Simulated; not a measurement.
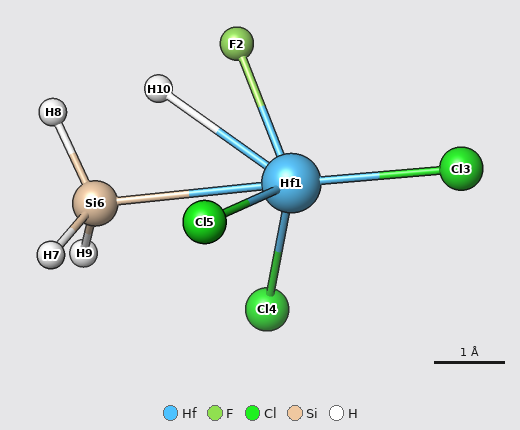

Figure 1. The structure as given in the input (ball-and-stick view, seen at a tilt; atoms are numbered from 1 in the order of the input). Sticks mark near contacts. Bond lengths as drawn: Cl–Hf 2.52 Å, F–Hf 2.33 Å, Hf–Si 2.91 Å, H–Hf 2.53 Å and H–Si 1.46 Å.

Run report: HfSiH$_{4}$Cl$_{3}$F, geometry relaxation (part 1 of 2)

- system: HfSiH$_{4}$Cl$_{3}$F
- method: RKS PBE-D4/def2-SVP

The input holds or restrains some coordinates. It belongs to a series of runs on one base structure; here: pulled along the bonds that form and break, towards end B. Figures and captions count atoms from 1; the log counts them from 0 in places.

### The program's output
```
The last accepted step is kept in [file] (removed where the run ends without a failure and the disk answers)
Engine: dft, x86_64-unknown-linux-gnu
Functional definition: PBE
  parameter kappa = 0.804
  parameter beta = 0.06672455060314922
  exchange = pbe_x(kappa = kappa, mu = beta*pi^2/3)
  correlation = pbe_c(beta = beta)
1475 factors; their error is unknown
mean field evaluation 1: about -49496.9178 eV, gradient 3.8e1 eV
mean field evaluation 2: about -49395.2830 eV, gradient 2.1e2 eV
mean field evaluation 4: about -49499.6124 eV, gradient 1.9e1 eV
mean field evaluation 8: about -49500.6930 eV, gradient 2.1e-1 eV
mean field evaluation 16: about -49500.5671 eV, gradient 1.2e-3 eV
mean field -49500.56707588 eV, -1819.1122873492 hartree, gradient 2.9e-5 eV, S^2 0.000000; 0 other end points of the search recorded, 0 dependent functions left out
the calculation of the forces begins
reference -49500.56715207 eV, -1819.1122901489 hartree; 45, 45 occupied and 93, 93 virtual orbitals, 1475 factors
relax step   1: F+E_penalty+E_count = -49500.88446402 eV  Δ(F+E_penalty+E_count) = +0.000e0 eV  max|allowed force component| = 1.893e0 eV/Å  E_restraint = 22.53066666 eV  max|allowed force component, restraints' pulls added| = 2.919e1 eV/Å  Δτ_max = 0.0000 Å  (32 SCF iters, accepted)
  distance Hf 0 - Si 5 = 2.9100 Å
  distance H 9 - F 1 = 1.3083 Å
  distance Hf 0 - F 1 = 2.3300 Å
  distance H 9 - Si 5 = 1.9260 Å
these checks for a lower state are left out or cut short: starts, cluster_reference, orbital_swaps, neighbouring_geometries, increment
1475 factors; their error is unknown
mean field -49500.61668890 eV, -1819.1141105940 hartree, gradient 1.2e-5 eV, S^2 0.000000; 0 other end points of the search recorded, 0 dependent functions left out
[... from here on the field's lines of each further geometry are left out, up to the last ...]
relax step   2: F+E_penalty+E_count = -49500.93121024 eV  Δ(F+E_penalty+E_count) = -4.675e-2 eV  max|allowed force component| = 2.261e0 eV/Å  E_restraint = 8.96790373 eV  max|allowed force component, restraints' pulls added| = 1.848e1 eV/Å  Δτ_max = 0.1947 Å  (43 SCF iters, accepted)
relax step   3: F+E_penalty+E_count = -49500.94839249 eV  Δ(F+E_penalty+E_count) = -1.718e-2 eV  max|allowed force component| = 2.932e0 eV/Å  E_restraint = 2.18921230 eV  max|allowed force component, restraints' pulls added| = 6.903e0 eV/Å  Δτ_max = 0.1947 Å  (35 SCF iters, accepted)
relax step   4: F+E_penalty+E_count = -49501.16298253 eV  Δ(F+E_penalty+E_count) = -2.146e-1 eV  max|allowed force component| = 2.481e0 eV/Å  E_restraint = 0.23023890 eV  max|allowed force component, restraints' pulls added| = 2.674e0 eV/Å  Δτ_max = 0.1945 Å  (35 SCF iters, accepted)
relax step   5: F+E_penalty+E_count = -49501.63556241 eV  Δ(F+E_penalty+E_count) = -4.726e-1 eV  max|allowed force component| = 1.935e0 eV/Å  E_restraint = 0.11659293 eV  max|allowed force component, restraints' pulls added| = 4.080e0 eV/Å  Δτ_max = 0.1947 Å  (34 SCF iters, accepted)
relax step   6: F+E_penalty+E_count = -49502.04673264 eV  Δ(F+E_penalty+E_count) = -4.112e-1 eV  max|allowed force component| = 8.245e-1 eV/Å  E_restraint = 0.05918698 eV  max|allowed force component, restraints' pulls added| = 1.440e0 eV/Å  Δτ_max = 0.1982 Å  (36 SCF iters, accepted)
relax step   7: F+E_penalty+E_count = -49502.22968762 eV  Δ(F+E_penalty+E_count) = -1.830e-1 eV  max|allowed force component| = 7.309e-1 eV/Å  E_restraint = 0.04127089 eV  max|allowed force component, restraints' pulls added| = 9.212e-1 eV/Å  Δτ_max = 0.2000 Å  (37 SCF iters, accepted)
relax step   8: F+E_penalty+E_count = -49502.38896038 eV  Δ(F+E_penalty+E_count) = -1.593e-1 eV  max|allowed force component| = 9.075e-1 eV/Å  E_restraint = 0.02360982 eV  max|allowed force component, restraints' pulls added| = 3.189e-1 eV/Å  Δτ_max = 0.1984 Å  (36 SCF iters, accepted)
relax step   9: F+E_penalty+E_count = -49502.50128163 eV  Δ(F+E_penalty+E_count) = -1.123e-1 eV  max|allowed force component| = 7.753e-1 eV/Å  E_restraint = 0.01978804 eV  max|allowed force component, restraints' pulls added| = 1.581e-1 eV/Å  Δτ_max = 0.1997 Å  (36 SCF iters, accepted)
relax step  10: F+E_penalty+E_count = -49502.56085261 eV  Δ(F+E_penalty+E_count) = -5.957e-2 eV  max|allowed force component| = 7.872e-1 eV/Å  E_restraint = 0.01843009 eV  max|allowed force component, restraints' pulls added| = 1.572e-1 eV/Å  Δτ_max = 0.2000 Å  (35 SCF iters, accepted)
relax step  11: F+E_penalty+E_count = -49502.61165870 eV  Δ(F+E_penalty+E_count) = -5.081e-2 eV  max|allowed force component| = 8.656e-1 eV/Å  E_restraint = 0.01934664 eV  max|allowed force component, restraints' pulls added| = 2.409e-1 eV/Å  Δτ_max = 0.1958 Å  (34 SCF iters, accepted)
relax step  12: F+E_penalty+E_count = -49502.66141473 eV  Δ(F+E_penalty+E_count) = -4.976e-2 eV  max|allowed force component| = 9.209e-1 eV/Å  E_restraint = 0.02041392 eV  max|allowed force component, restraints' pulls added| = 3.296e-1 eV/Å  Δτ_max = 0.1967 Å  (34 SCF iters, accepted)
relax step  13: F+E_penalty+E_count = -49502.71241157 eV  Δ(F+E_penalty+E_count) = -5.100e-2 eV  max|allowed force component| = 9.846e-1 eV/Å  E_restraint = 0.02665549 eV  max|allowed force component, restraints' pulls added| = 1.154e0 eV/Å  Δτ_max = 0.1967 Å  (36 SCF iters, accepted)
relax step  14: F+E_penalty+E_count = -49502.76950989 eV  Δ(F+E_penalty+E_count) = -5.710e-2 eV  max|allowed force component| = 8.741e-1 eV/Å  E_restraint = 0.02134298 eV  max|allowed force component, restraints' pulls added| = 6.243e-1 eV/Å  Δτ_max = 0.1983 Å  (35 SCF iters, accepted)
relax step  15: F+E_penalty+E_count = -49502.79317471 eV  Δ(F+E_penalty+E_count) = -2.366e-2 eV  max|allowed force component| = 8.440e-1 eV/Å  E_restraint = 0.01728933 eV  max|allowed force component, restraints' pulls added| = 2.363e-1 eV/Å  Δτ_max = 0.1906 Å  (35 SCF iters, accepted)
the calculation of the forces begins
reference -49502.51049758 eV, -1819.1837067792 hartree; 45, 45 occupied and 93, 93 virtual orbitals, 1475 factors
relax step  16: F+E_penalty+E_count = -49502.81717172 eV  Δ(F+E_penalty+E_count) = -2.400e-2 eV  max|allowed force component| = 6.921e-1 eV/Å  E_restraint = 0.01702854 eV  max|allowed force component, restraints' pulls added| = 4.832e-2 eV/Å  Δτ_max = 0.1777 Å  (36 SCF iters, accepted)
  distance Hf 0 - Si 5 = 2.6368 Å
  distance H 9 - F 1 = 0.9371 Å
  distance Hf 0 - F 1 = 3.1690 Å
  distance H 9 - Si 5 = 2.6585 Å
1475 factors; their error is unknown
mean field evaluation 160: about -49502.5104 eV, gradient 6.0e-4 eV
```

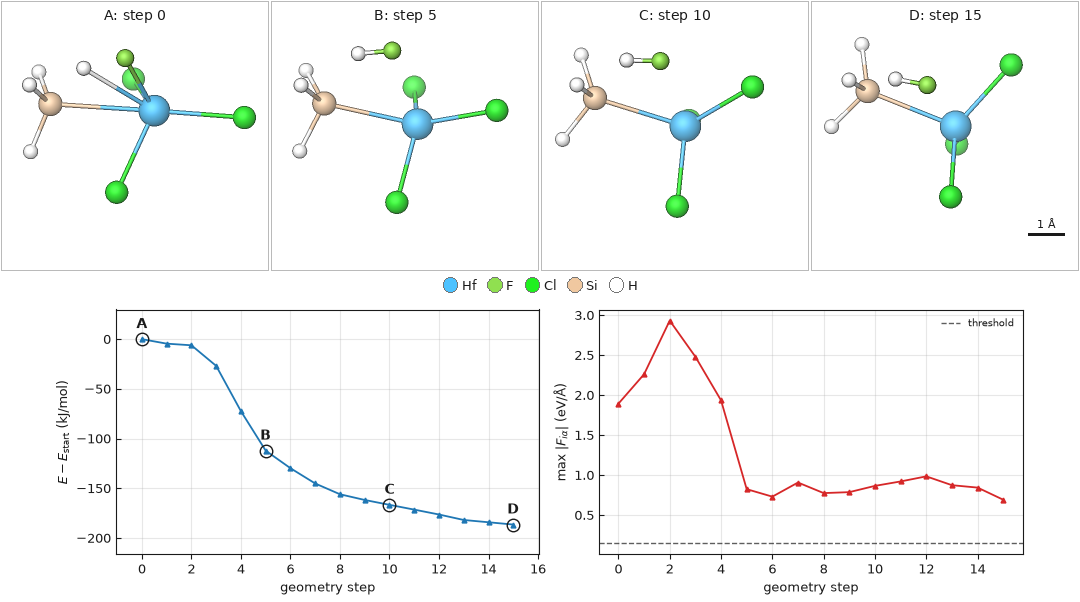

Figure 2. Frames of the restrained relaxation (ball-and-stick view, seen at a tilt) above the curves, on which the letters mark them (the first geometry is step 0 here and step 1 in the log).

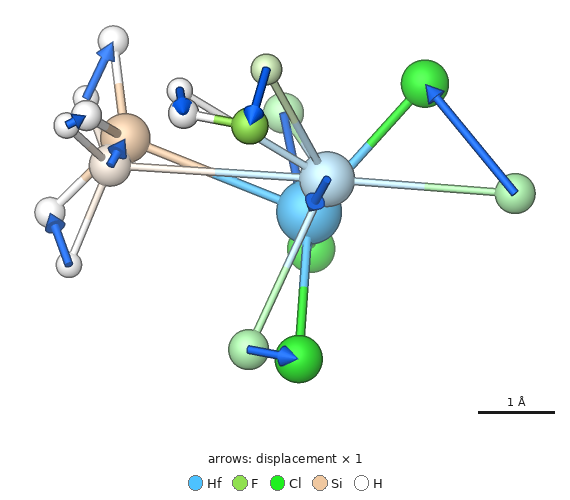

Figure 3. Start (faint) and end (solid) with the displacements as blue arrows, at true length (ball-and-stick view, seen at a tilt). The two geometries are laid on each other by the best rigid fit. The largest moves after the best rigid fit, 1.92 Å, are those of Cl3 and Cl4. Largest moves by element: Cl 1.92 Å, F 1.03 Å, H 1.00 Å, Hf 0.75 Å, Si 0.46 Å. Among the contacts that change: Hf1–F2 2.330 → 3.169 Å, Hf1–H10 2.529 → 3.342 Å, F2–H10 1.308 → 0.937 Å, Hf1–Si6 2.910 → 2.637 Å. New bonds form: F2–H10 (1.31 → 0.94 Å). Bonds break: Hf1–F2 (2.33 → 3.17 Å). Among the angles that change: Cl3–Hf1–Si6 178.9° → 109.6°, Cl5–Hf1–Si6 70.0° → 104.1°, Cl4–Hf1–Si6 70.0° → 96.4°. Over 15 geometry steps the energy falls by 186.5 kJ/mol. The largest force component goes from 1.9 to 0.69 eV/Å. (Atoms are counted from 1 in the order of the input.)

```
mean field -49502.51041967 eV, -1819.1837039163 hartree, gradient 1.3e-5 eV, S^2 0.000000; 1 other end points of the search recorded, 0 dependent functions left out
the calculation of the forces begins
reference -49502.51049758 eV, -1819.1837067792 hartree; 45, 45 occupied and 93, 93 virtual orbitals, 1475 factors
Total energy: -49502.81724962 eV, -1819.1949797089 hartree
Atom 0 at    -0.475906     0.049536    -0.578696 Å, force     0.692132    -0.192834    -0.166140 eV/Å
Atom 1 at    -0.056067    -1.038383     2.367997 Å, force     0.415652     0.007646    -0.384531 eV/Å
Atom 2 at     1.323499     1.268801     0.299625 Å, force    -0.014206    -0.002145    -0.005200 eV/Å
Atom 3 at    -1.317858     1.148432    -2.451194 Å, force    -0.000147    -0.008908    -0.004081 eV/Å
Atom 4 at    -0.394914    -2.261856    -0.940008 Å, force     0.021078    -0.012593    -0.005337 eV/Å
Atom 5 at    -2.602949     0.388247     0.942422 Å, force    -0.646609     0.085452     0.489633 eV/Å
Atom 6 at    -3.849527    -0.147356     0.277360 Å, force    -0.004227     0.022030    -0.000692 eV/Å
Atom 7 at    -2.546928    -0.364155     2.271133 Å, force     0.012398     0.011917     0.012634 eV/Å
Atom 8 at    -2.860495     1.826478     1.325358 Å, force    -0.001819    -0.004293    -0.002819 eV/Å
Atom 9 at    -0.948255    -0.869744     2.599904 Å, force    -0.474254     0.093728     0.066532 eV/Å
Dipole moment:    -0.173258     0.018102     0.067742 e Å
```

### Trajectory as extended XYZ (Å, eV, eV/Å), 16 frames, from step=1 to step=16
```
10
Properties=species:S:1:pos:R:3:forces:R:3 step=1 energy=-49500.88446
Hf    0.0000    0.0000    0.0000   -1.8932   0.0723   0.4914
F     0.0000    0.0000    2.3300   -0.5318   0.0129  -1.7831
Cl    2.3764    0.0000   -0.8392   -1.4326   0.0048   0.6512
Cl   -1.1869    2.0563   -0.8392    1.5995  -1.3556   0.1277
Cl   -1.1869   -2.0563   -0.8392    1.6373   1.2546   0.2648
Si   -2.7615    0.0000    0.9176    1.1667   0.6138  -0.0494
H    -3.5495   -0.9102    0.0916   -0.2962  -0.5696  -0.1890
H    -2.8127   -0.4389    2.3091   -0.7070  -0.4220   1.5458
H    -3.3098    1.3491    0.8130   -0.4465   0.6166   0.3284
H    -1.2985    0.0000    2.1702    0.9038  -0.2276  -1.3878
10
Properties=species:S:1:pos:R:3:forces:R:3 step=2 energy=-49500.93121
Hf   -0.1018    0.0008   -0.1487   -0.7096   0.0183   0.2953
F    -0.0309    0.0001    2.4954   -2.2613   0.0334  -1.8631
Cl    2.3549    0.0001   -0.8312   -1.4441   0.0053   0.7057
Cl   -1.1704    2.0453   -0.8415    1.1365  -0.6749  -0.3764
Cl   -1.1699   -2.0465   -0.8397    1.1608   0.6151  -0.2412
Si   -2.7807    0.0052    0.8177    1.8392   0.5007   1.9413
H    -3.5617   -0.9251    0.0791   -0.9800  -0.9751  -0.7064
H    -2.8205   -0.4360    2.2996   -0.2407  -0.0008   0.0388
H    -3.3175    1.3591    0.8139   -0.6013   0.6754   0.1395
H    -1.1310   -0.0030    2.2694    2.1006  -0.1974   0.0665
10
Properties=species:S:1:pos:R:3:forces:R:3 step=3 energy=-49500.94839
Hf   -0.1971    0.0010   -0.2852    0.8939  -0.0143   0.1425
F    -0.0648    0.0007    2.6250    0.6269   0.0519  -0.8804
Cl    2.3262    0.0002   -0.8157   -1.5827   0.0048   0.7235
Cl   -1.1557    2.0439   -0.8578    0.5863   0.2351  -0.7839
Cl   -1.1548   -2.0458   -0.8532    0.5990  -0.2602  -0.6395
Si   -2.7664    0.0127    0.7359    1.3402   0.3891   2.9319
H    -3.5824   -0.9413    0.0653   -1.0839  -0.8906  -0.7476
H    -2.8176   -0.4315    2.2837   -0.0136   0.1579  -0.7949
H    -3.3286    1.3680    0.8141   -0.5407   0.4711  -0.0059
H    -0.9883   -0.0079    2.4018   -0.8254  -0.1448   0.0542
```

Timing: the PBE-D4/def2-SVP relaxation behind this (10 atoms in its input) took 21 s on 4 threads of Intel Xeon 6975P-C (Granite Rapids), with a peak memory of 0.23 GiB. Command: `dft run input.yaml --threads 4 --pin off --max-ram 5120MiB --backend cpu --events-out ev --progress --plain --runs-dir out`. The host was shared with other jobs. The program was a development build.
